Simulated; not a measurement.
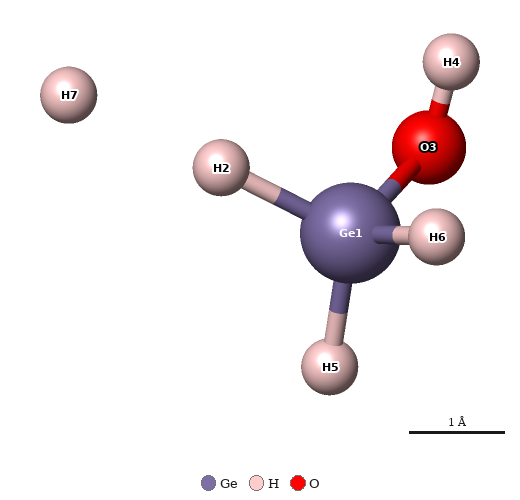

*The starting structure (ball-and-stick view, seen at a tilt; atoms are numbered from 1 in the order of the input). Sticks mark near contacts.*

# Run report: GeH₅O, molecular dynamics (part 1 of 3)

System: GeH₅O, multiplicity 2.
Method: UKS PBE-D4/def2-TZVP.

It belongs to a series of runs on one base structure; here: dynamics from the highest image of the converged band. Figures and captions count atoms from 1; the log counts them from 0 in places.

## Input file
```yaml
crystal:
  periodic: [false, false, false]
  atoms:
    - { symbol: Ge, position_ang: [-0.054871, -0.02678, -0.078636] }
    - { symbol: H, position_ang: [0.007105, -0.038124, 1.486112] }
    - { symbol: O, position_ang: [1.615894, -0.032304, -0.766959] }
    - { symbol: H, position_ang: [2.086455, -0.850319, -0.536014] }
    - { symbol: H, position_ang: [-0.663922, 1.287326, -0.606615] }
    - { symbol: H, position_ang: [-0.842144, -1.269215, -0.577143] }
    - { symbol: H, position_ang: [0.046084, -0.022682, 3.311355] }
magnetization:
  spin_polarized: true
  initial_magnetization: 1
basis:
  gaussian: { orbitals: def2-TZVP }
hamiltonian:
  xc: pbe
  dispersion: d4
md:
  timestep: 0.5
  n_steps: 200
  ensemble: nve
  temperature: 300.0
  initial_velocities: maxwell_boltzmann
  seed: 8303
```

Launch command:
```bash
dft run input.yaml --threads 4 --pin off --max-ram 5120MiB --backend cpu --events-out ev --progress --plain --runs-dir out
```

## Log
```
Engine: dft, aarch64-unknown-linux-gnu
Functional definition: PBE
  parameter kappa = 0.804
  parameter beta = 0.06672455060314922
  exchange = pbe_x(kappa = kappa, mu = beta*pi^2/3)
  correlation = pbe_c(beta = beta)
729 factors; their error is unknown
mean field evaluation 1: about -58627.5654 eV, gradient 4.7e1 eV
mean field evaluation 2: about -58555.0630 eV, gradient 1.2e2 eV
mean field evaluation 4: about -58634.0439 eV, gradient 9.8e0 eV
mean field evaluation 8: about -58634.2044 eV, gradient 1.5e-1 eV
mean field -58634.20442758 eV, -2154.7672690224 hartree, gradient 8.7e-5 eV, S^2 0.751284; 0 other end points of the search recorded, 0 dependent functions left out
the calculation of the forces begins
reference -58634.20446554 eV, -2154.7672704172 hartree; 23, 22 occupied and 86, 87 virtual orbitals, 729 factors
md step     0: t =     0.00 fs  T =   300.0 K  F+E_penalty+E_count = -58634.28479364 eV  E_kin = 0.193890 eV  conserved = -58634.09090364 eV  (27 SCF iters)
these checks for a lower state are left out or cut short: starts, cluster_reference, orbital_swaps, neighbouring_geometries, increment
729 factors; their error is unknown
mean field evaluation 16: about -58634.2134 eV, gradient 6.0e-1 eV
mean field -58634.20211590 eV, -2154.7671840697 hartree, gradient 7.0e-6 eV, S^2 0.751257; 0 other end points of the search recorded, 0 dependent functions left out
the calculation of the forces begins
reference -58634.20215383 eV, -2154.7671854635 hartree; 23, 22 occupied and 86, 87 virtual orbitals, 729 factors
md step     1: t =     0.50 fs  T =   296.5 K  F+E_penalty+E_count = -58634.28250309 eV  E_kin = 0.191643 eV  conserved = -58634.09086057 eV  (32 SCF iters, 3 dispersion substeps)
[... from here on the SCF iterations and repeated set-up lines of each step are left out, up to the last step ...]
md step     2: t =     1.00 fs  T =   287.0 K  F+E_penalty+E_count = -58634.27620134 eV  E_kin = 0.185466 eV  conserved = -58634.09073489 eV  (32 SCF iters, 3 dispersion substeps)
md step     3: t =     1.50 fs  T =   274.3 K  F+E_penalty+E_count = -58634.26783916 eV  E_kin = 0.177257 eV  conserved = -58634.09058217 eV  (32 SCF iters, 3 dispersion substeps)
md step     4: t =     2.00 fs  T =   261.9 K  F+E_penalty+E_count = -58634.25976298 eV  E_kin = 0.169284 eV  conserved = -58634.09047916 eV  (32 SCF iters, 3 dispersion substeps)
md step     5: t =     2.50 fs  T =   252.3 K  F+E_penalty+E_count = -58634.25355434 eV  E_kin = 0.163079 eV  conserved = -58634.09047518 eV  (32 SCF iters, 3 dispersion substeps)
md step     6: t =     3.00 fs  T =   245.6 K  F+E_penalty+E_count = -58634.24929079 eV  E_kin = 0.158732 eV  conserved = -58634.09055846 eV  (32 SCF iters, 3 dispersion substeps)
md step     7: t =     3.50 fs  T =   239.9 K  F+E_penalty+E_count = -58634.24571717 eV  E_kin = 0.155050 eV  conserved = -58634.09066765 eV  (32 SCF iters, 3 dispersion substeps)
md step     8: t =     4.00 fs  T =   232.8 K  F+E_penalty+E_count = -58634.24116489 eV  E_kin = 0.150428 eV  conserved = -58634.09073645 eV  (32 SCF iters, 3 dispersion substeps)
md step     9: t =     4.50 fs  T =   222.5 K  F+E_penalty+E_count = -58634.23456301 eV  E_kin = 0.143830 eV  conserved = -58634.09073278 eV  (32 SCF iters, 3 dispersion substeps)
md step    10: t =     5.00 fs  T =   209.3 K  F+E_penalty+E_count = -58634.22594933 eV  E_kin = 0.135282 eV  conserved = -58634.09066733 eV  (32 SCF iters, 3 dispersion substeps)
md step    11: t =     5.50 fs  T =   194.6 K  F+E_penalty+E_count = -58634.21632943 eV  E_kin = 0.125752 eV  conserved = -58634.09057720 eV  (33 SCF iters, 3 dispersion substeps)
md step    12: t =     6.00 fs  T =   180.4 K  F+E_penalty+E_count = -58634.20711232 eV  E_kin = 0.116609 eV  conserved = -58634.09050348 eV  (33 SCF iters, 3 dispersion substeps)
md step    13: t =     6.50 fs  T =   168.6 K  F+E_penalty+E_count = -58634.19946220 eV  E_kin = 0.108986 eV  conserved = -58634.09047590 eV  (32 SCF iters, 3 dispersion substeps)
md step    14: t =     7.00 fs  T =   159.9 K  F+E_penalty+E_count = -58634.19381908 eV  E_kin = 0.103313 eV  conserved = -58634.09050574 eV  (33 SCF iters, 3 dispersion substeps)
md step    15: t =     7.50 fs  T =   153.4 K  F+E_penalty+E_count = -58634.18971385 eV  E_kin = 0.099130 eV  conserved = -58634.09058402 eV  (33 SCF iters, 3 dispersion substeps)
md step    16: t =     8.00 fs  T =   147.3 K  F+E_penalty+E_count = -58634.18591382 eV  E_kin = 0.095231 eV  conserved = -58634.09068273 eV  (29 SCF iters, 3 dispersion substeps)
md step    17: t =     8.50 fs  T =   139.4 K  F+E_penalty+E_count = -58634.18087581 eV  E_kin = 0.090116 eV  conserved = -58634.09076018 eV  (33 SCF iters, 3 dispersion substeps)
md step    18: t =     9.00 fs  T =   127.9 K  F+E_penalty+E_count = -58634.17340920 eV  E_kin = 0.082635 eV  conserved = -58634.09077370 eV  (33 SCF iters, 3 dispersion substeps)
md step    19: t =     9.50 fs  T =   112.4 K  F+E_penalty+E_count = -58634.16333422 eV  E_kin = 0.072633 eV  conserved = -58634.09070092 eV  (33 SCF iters, 3 dispersion substeps)
md step    20: t =    10.00 fs  T =    94.8 K  F+E_penalty+E_count = -58634.15180651 eV  E_kin = 0.061246 eV  conserved = -58634.09056035 eV  (33 SCF iters, 3 dispersion substeps)
md step    21: t =    10.50 fs  T =    78.3 K  F+E_penalty+E_count = -58634.14100777 eV  E_kin = 0.050594 eV  conserved = -58634.09041338 eV  (33 SCF iters, 3 dispersion substeps)
md step    22: t =    11.00 fs  T =    66.3 K  F+E_penalty+E_count = -58634.13319831 eV  E_kin = 0.042864 eV  conserved = -58634.09033410 eV  (33 SCF iters, 3 dispersion substeps)
md step    23: t =    11.50 fs  T =    60.7 K  F+E_penalty+E_count = -58634.12959660 eV  E_kin = 0.039235 eV  conserved = -58634.09036152 eV  (33 SCF iters, 3 dispersion substeps)
md step    24: t =    12.00 fs  T =    60.8 K  F+E_penalty+E_count = -58634.12979483 eV  E_kin = 0.039323 eV  conserved = -58634.09047200 eV  (32 SCF iters, 3 dispersion substeps)
md step    25: t =    12.50 fs  T =    64.2 K  F+E_penalty+E_count = -58634.13211016 eV  E_kin = 0.041512 eV  conserved = -58634.09059773 eV  (33 SCF iters, 3 dispersion substeps)
md step    26: t =    13.00 fs  T =    68.0 K  F+E_penalty+E_count = -58634.13460384 eV  E_kin = 0.043930 eV  conserved = -58634.09067368 eV  (31 SCF iters, 3 dispersion substeps)
md step    27: t =    13.50 fs  T =    70.3 K  F+E_penalty+E_count = -58634.13607817 eV  E_kin = 0.045405 eV  conserved = -58634.09067332 eV  (32 SCF iters, 3 dispersion substeps)
md step    28: t =    14.00 fs  T =    71.0 K  F+E_penalty+E_count = -58634.13650624 eV  E_kin = 0.045894 eV  conserved = -58634.09061251 eV  (32 SCF iters, 3 dispersion substeps)
md step    29: t =    14.50 fs  T =    71.6 K  F+E_penalty+E_count = -58634.13681054 eV  E_kin = 0.046280 eV  conserved = -58634.09053103 eV  (31 SCF iters, 3 dispersion substeps)
md step    30: t =    15.00 fs  T =    73.9 K  F+E_penalty+E_count = -58634.13825542 eV  E_kin = 0.047785 eV  conserved = -58634.09047010 eV  (33 SCF iters, 3 dispersion substeps)
md step    31: t =    15.50 fs  T =    79.4 K  F+E_penalty+E_count = -58634.14179619 eV  E_kin = 0.051338 eV  conserved = -58634.09045791 eV  (33 SCF iters, 3 dispersion substeps)
md step    32: t =    16.00 fs  T =    88.4 K  F+E_penalty+E_count = -58634.14762546 eV  E_kin = 0.057122 eV  conserved = -58634.09050307 eV  (33 SCF iters, 3 dispersion substeps)
md step    33: t =    16.50 fs  T =    99.7 K  F+E_penalty+E_count = -58634.15503255 eV  E_kin = 0.064439 eV  conserved = -58634.09059326 eV  (33 SCF iters)
md step    34: t =    17.00 fs  T =   111.3 K  F+E_penalty+E_count = -58634.16260369 eV  E_kin = 0.071907 eV  conserved = -58634.09069700 eV  (29 SCF iters)
md step    35: t =    17.50 fs  T =   120.6 K  F+E_penalty+E_count = -58634.16872916 eV  E_kin = 0.077959 eV  conserved = -58634.09077048 eV  (33 SCF iters)
md step    36: t =    18.00 fs  T =   126.1 K  F+E_penalty+E_count = -58634.17229578 eV  E_kin = 0.081523 eV  conserved = -58634.09077260 eV  (33 SCF iters)
md step    37: t =    18.50 fs  T =   127.8 K  F+E_penalty+E_count = -58634.17331494 eV  E_kin = 0.082627 eV  conserved = -58634.09068796 eV  (33 SCF iters)
md step    38: t =    19.00 fs  T =   127.8 K  F+E_penalty+E_count = -58634.17313331 eV  E_kin = 0.082587 eV  conserved = -58634.09054623 eV  (33 SCF iters)
md step    39: t =    19.50 fs  T =   129.2 K  F+E_penalty+E_count = -58634.17395174 eV  E_kin = 0.083534 eV  conserved = -58634.09041758 eV  (33 SCF iters)
md step    40: t =    20.00 fs  T =   135.2 K  F+E_penalty+E_count = -58634.17774650 eV  E_kin = 0.087372 eV  conserved = -58634.09037493 eV  (33 SCF iters)
md step    41: t =    20.50 fs  T =   146.6 K  F+E_penalty+E_count = -58634.18516998 eV  E_kin = 0.094726 eV  conserved = -58634.09044442 eV  (33 SCF iters)
md step    42: t =    21.00 fs  T =   161.8 K  F+E_penalty+E_count = -58634.19515947 eV  E_kin = 0.104573 eV  conserved = -58634.09058614 eV  (32 SCF iters)
md step    43: t =    21.50 fs  T =   177.6 K  F+E_penalty+E_count = -58634.20553357 eV  E_kin = 0.114810 eV  conserved = -58634.09072343 eV  (32 SCF iters)
md step    44: t =    22.00 fs  T =   190.9 K  F+E_penalty+E_count = -58634.21415064 eV  E_kin = 0.123357 eV  conserved = -58634.09079346 eV  (32 SCF iters)
md step    45: t =    22.50 fs  T =   199.8 K  F+E_penalty+E_count = -58634.21988147 eV  E_kin = 0.129103 eV  conserved = -58634.09077799 eV  (32 SCF iters)
md step    46: t =    23.00 fs  T =   204.6 K  F+E_penalty+E_count = -58634.22291602 eV  E_kin = 0.132215 eV  conserved = -58634.09070140 eV  (32 SCF iters)
md step    47: t =    23.50 fs  T =   207.0 K  F+E_penalty+E_count = -58634.22441493 eV  E_kin = 0.133807 eV  conserved = -58634.09060776 eV  (32 SCF iters)
md step    48: t =    24.00 fs  T =   209.3 K  F+E_penalty+E_count = -58634.22582924 eV  E_kin = 0.135290 eV  conserved = -58634.09053923 eV  (33 SCF iters)
md step    49: t =    24.50 fs  T =   213.1 K  F+E_penalty+E_count = -58634.22823154 eV  E_kin = 0.137709 eV  conserved = -58634.09052266 eV  (33 SCF iters)
md step    50: t =    25.00 fs  T =   218.7 K  F+E_penalty+E_count = -58634.23188224 eV  E_kin = 0.141318 eV  conserved = -58634.09056421 eV  (32 SCF iters)
md step    51: t =    25.50 fs  T =   225.1 K  F+E_penalty+E_count = -58634.23613011 eV  E_kin = 0.145482 eV  conserved = -58634.09064824 eV  (32 SCF iters)
md step    52: t =    26.00 fs  T =   230.4 K  F+E_penalty+E_count = -58634.23966506 eV  E_kin = 0.148925 eV  conserved = -58634.09074027 eV  (30 SCF iters)
md step    53: t =    26.50 fs  T =   232.5 K  F+E_penalty+E_count = -58634.24107090 eV  E_kin = 0.150275 eV  conserved = -58634.09079548 eV  (31 SCF iters)
md step    54: t =    27.00 fs  T =   230.2 K  F+E_penalty+E_count = -58634.23952577 eV  E_kin = 0.148749 eV  conserved = -58634.09077687 eV  (31 SCF iters)
md step    55: t =    27.50 fs  T =   223.9 K  F+E_penalty+E_count = -58634.23536177 eV  E_kin = 0.144683 eV  conserved = -58634.09067864 eV  (31 SCF iters)
md step    56: t =    28.00 fs  T =   216.0 K  F+E_penalty+E_count = -58634.23012776 eV  E_kin = 0.139587 eV  conserved = -58634.09054082 eV  (31 SCF iters)
md step    57: t =    28.50 fs  T =   209.7 K  F+E_penalty+E_count = -58634.22595324 eV  E_kin = 0.135517 eV  conserved = -58634.09043625 eV  (31 SCF iters)
md step    58: t =    29.00 fs  T =   207.3 K  F+E_penalty+E_count = -58634.22443647 eV  E_kin = 0.134009 eV  conserved = -58634.09042721 eV  (31 SCF iters)
md step    59: t =    29.50 fs  T =   209.2 K  F+E_penalty+E_count = -58634.22571127 eV  E_kin = 0.135190 eV  conserved = -58634.09052079 eV  (31 SCF iters)
md step    60: t =    30.00 fs  T =   213.0 K  F+E_penalty+E_count = -58634.22834022 eV  E_kin = 0.137677 eV  conserved = -58634.09066363 eV  (31 SCF iters)
md step    61: t =    30.50 fs  T =   215.6 K  F+E_penalty+E_count = -58634.23011445 eV  E_kin = 0.139334 eV  conserved = -58634.09078000 eV  (31 SCF iters)
md step    62: t =    31.00 fs  T =   214.1 K  F+E_penalty+E_count = -58634.22920446 eV  E_kin = 0.138385 eV  conserved = -58634.09081900 eV  (31 SCF iters)
md step    63: t =    31.50 fs  T =   207.6 K  F+E_penalty+E_count = -58634.22495724 eV  E_kin = 0.134182 eV  conserved = -58634.09077556 eV  (31 SCF iters)
md step    64: t =    32.00 fs  T =   197.0 K  F+E_penalty+E_count = -58634.21800219 eV  E_kin = 0.127321 eV  conserved = -58634.09068107 eV  (30 SCF iters)
md step    65: t =    32.50 fs  T =   184.4 K  F+E_penalty+E_count = -58634.20978627 eV  E_kin = 0.119206 eV  conserved = -58634.09058010 eV  (31 SCF iters)
md step    66: t =    33.00 fs  T =   172.3 K  F+E_penalty+E_count = -58634.20187990 eV  E_kin = 0.111369 eV  conserved = -58634.09051127 eV  (30 SCF iters)
md step    67: t =    33.50 fs  T =   162.3 K  F+E_penalty+E_count = -58634.19536061 eV  E_kin = 0.104864 eV  conserved = -58634.09049675 eV  (31 SCF iters)
md step    68: t =    34.00 fs  T =   154.6 K  F+E_penalty+E_count = -58634.19045387 eV  E_kin = 0.099915 eV  conserved = -58634.09053855 eV  (31 SCF iters)
md step    69: t =    34.50 fs  T =   148.4 K  F+E_penalty+E_count = -58634.18650163 eV  E_kin = 0.095883 eV  conserved = -58634.09061831 eV  (31 SCF iters)
md step    70: t =    35.00 fs  T =   141.7 K  F+E_penalty+E_count = -58634.18226137 eV  E_kin = 0.091561 eV  conserved = -58634.09070057 eV  (31 SCF iters)
md step    71: t =    35.50 fs  T =   132.6 K  F+E_penalty+E_count = -58634.17647357 eV  E_kin = 0.085731 eV  conserved = -58634.09074251 eV  (32 SCF iters)
md step    72: t =    36.00 fs  T =   120.4 K  F+E_penalty+E_count = -58634.16853055 eV  E_kin = 0.077819 eV  conserved = -58634.09071201 eV  (29 SCF iters)
md step    73: t =    36.50 fs  T =   105.7 K  F+E_penalty+E_count = -58634.15895455 eV  E_kin = 0.068344 eV  conserved = -58634.09061038 eV  (32 SCF iters)
md step    74: t =    37.00 fs  T =    91.1 K  F+E_penalty+E_count = -58634.14935040 eV  E_kin = 0.058868 eV  conserved = -58634.09048265 eV  (32 SCF iters)
md step    75: t =    37.50 fs  T =    79.4 K  F+E_penalty+E_count = -58634.14169665 eV  E_kin = 0.051297 eV  conserved = -58634.09039932 eV  (32 SCF iters)
md step    76: t =    38.00 fs  T =    72.5 K  F+E_penalty+E_count = -58634.13727244 eV  E_kin = 0.046861 eV  conserved = -58634.09041181 eV  (32 SCF iters)
md step    77: t =    38.50 fs  T =    70.2 K  F+E_penalty+E_count = -58634.13588553 eV  E_kin = 0.045371 eV  conserved = -58634.09051456 eV  (32 SCF iters)
md step    78: t =    39.00 fs  T =    70.1 K  F+E_penalty+E_count = -58634.13595640 eV  E_kin = 0.045308 eV  conserved = -58634.09064792 eV  (32 SCF iters)
md step    79: t =    39.50 fs  T =    69.1 K  F+E_penalty+E_count = -58634.13541553 eV  E_kin = 0.044676 eV  conserved = -58634.09073962 eV  (32 SCF iters)
md step    80: t =    40.00 fs  T =    65.1 K  F+E_penalty+E_count = -58634.13280744 eV  E_kin = 0.042059 eV  conserved = -58634.09074803 eV  (32 SCF iters)
md step    81: t =    40.50 fs  T =    57.7 K  F+E_penalty+E_count = -58634.12795012 eV  E_kin = 0.037273 eV  conserved = -58634.09067726 eV  (31 SCF iters)
md step    82: t =    41.00 fs  T =    48.5 K  F+E_penalty+E_count = -58634.12189977 eV  E_kin = 0.031335 eV  conserved = -58634.09056435 eV  (31 SCF iters)
md step    83: t =    41.50 fs  T =    40.1 K  F+E_penalty+E_count = -58634.11639473 eV  E_kin = 0.025939 eV  conserved = -58634.09045592 eV  (32 SCF iters)
md step    84: t =    42.00 fs  T =    35.2 K  F+E_penalty+E_count = -58634.11312590 eV  E_kin = 0.022736 eV  conserved = -58634.09039021 eV  (25 SCF iters)
md step    85: t =    42.50 fs  T =    35.2 K  F+E_penalty+E_count = -58634.11312518 eV  E_kin = 0.022738 eV  conserved = -58634.09038747 eV  (25 SCF iters)
md step    86: t =    43.00 fs  T =    40.2 K  F+E_penalty+E_count = -58634.11643664 eV  E_kin = 0.025990 eV  conserved = -58634.09044672 eV  (32 SCF iters)
md step    87: t =    43.50 fs  T =    48.9 K  F+E_penalty+E_count = -58634.12213297 eV  E_kin = 0.031587 eV  conserved = -58634.09054576 eV  (32 SCF iters)
md step    88: t =    44.00 fs  T =    58.8 K  F+E_penalty+E_count = -58634.12867372 eV  E_kin = 0.038028 eV  conserved = -58634.09064540 eV  (32 SCF iters)
md step    89: t =    44.50 fs  T =    67.8 K  F+E_penalty+E_count = -58634.13452943 eV  E_kin = 0.043829 eV  conserved = -58634.09070054 eV  (31 SCF iters)
md step    90: t =    45.00 fs  T =    74.6 K  F+E_penalty+E_count = -58634.13888175 eV  E_kin = 0.048202 eV  conserved = -58634.09067999 eV  (31 SCF iters)
md step    91: t =    45.50 fs  T =    79.7 K  F+E_penalty+E_count = -58634.14208453 eV  E_kin = 0.051495 eV  conserved = -58634.09058929 eV  (29 SCF iters)
md step    92: t =    46.00 fs  T =    85.2 K  F+E_penalty+E_count = -58634.14555153 eV  E_kin = 0.055073 eV  conserved = -58634.09047849 eV  (32 SCF iters)
md step    93: t =    46.50 fs  T =    93.7 K  F+E_penalty+E_count = -58634.15097719 eV  E_kin = 0.060558 eV  conserved = -58634.09041895 eV  (32 SCF iters)
md step    94: t =    47.00 fs  T =   106.5 K  F+E_penalty+E_count = -58634.15925691 eV  E_kin = 0.068800 eV  conserved = -58634.09045651 eV  (32 SCF iters)
md step    95: t =    47.50 fs  T =   122.6 K  F+E_penalty+E_count = -58634.16980484 eV  E_kin = 0.079228 eV  conserved = -58634.09057655 eV  (32 SCF iters)
md step    96: t =    48.00 fs  T =   139.4 K  F+E_penalty+E_count = -58634.18077549 eV  E_kin = 0.090062 eV  conserved = -58634.09071340 eV  (31 SCF iters)
md step    97: t =    48.50 fs  T =   153.6 K  F+E_penalty+E_count = -58634.19004909 eV  E_kin = 0.099253 eV  conserved = -58634.09079628 eV  (32 SCF iters, 3 dispersion substeps)
md step    98: t =    49.00 fs  T =   163.3 K  F+E_penalty+E_count = -58634.19631482 eV  E_kin = 0.105525 eV  conserved = -58634.09079027 eV  (32 SCF iters, 3 dispersion substeps)
md step    99: t =    49.50 fs  T =   168.5 K  F+E_penalty+E_count = -58634.19962607 eV  E_kin = 0.108919 eV  conserved = -58634.09070720 eV  (32 SCF iters, 3 dispersion substeps)
md step   100: t =    50.00 fs  T =   171.2 K  F+E_penalty+E_count = -58634.20124284 eV  E_kin = 0.110653 eV  conserved = -58634.09058945 eV  (32 SCF iters, 3 dispersion substeps)
md step   101: t =    50.50 fs  T =   174.1 K  F+E_penalty+E_count = -58634.20298646 eV  E_kin = 0.112500 eV  conserved = -58634.09048604 eV  (31 SCF iters, 3 dispersion substeps)
md step   102: t =    51.00 fs  T =   179.5 K  F+E_penalty+E_count = -58634.20646938 eV  E_kin = 0.116034 eV  conserved = -58634.09043520 eV  (32 SCF iters, 3 dispersion substeps)
md step   103: t =    51.50 fs  T =   188.8 K  F+E_penalty+E_count = -58634.21248624 eV  E_kin = 0.122032 eV  conserved = -58634.09045455 eV  (32 SCF iters, 3 dispersion substeps)
md step   104: t =    52.00 fs  T =   201.4 K  F+E_penalty+E_count = -58634.22072693 eV  E_kin = 0.130188 eV  conserved = -58634.09053868 eV  (32 SCF iters, 3 dispersion substeps)
md step   105: t =    52.50 fs  T =   215.4 K  F+E_penalty+E_count = -58634.22986878 eV  E_kin = 0.139210 eV  conserved = -58634.09065905 eV  (31 SCF iters, 3 dispersion substeps)
md step   106: t =    53.00 fs  T =   227.9 K  F+E_penalty+E_count = -58634.23803865 eV  E_kin = 0.147269 eV  conserved = -58634.09076975 eV  (32 SCF iters, 3 dispersion substeps)
```

The PBE-D4/def2-TZVP dynamics run behind this (7 atoms in its input) needed 3.6 min on 4 threads of Arm Neoverse V1, with a peak memory of 0.18 GiB. The host was shared, and the program was a development build.
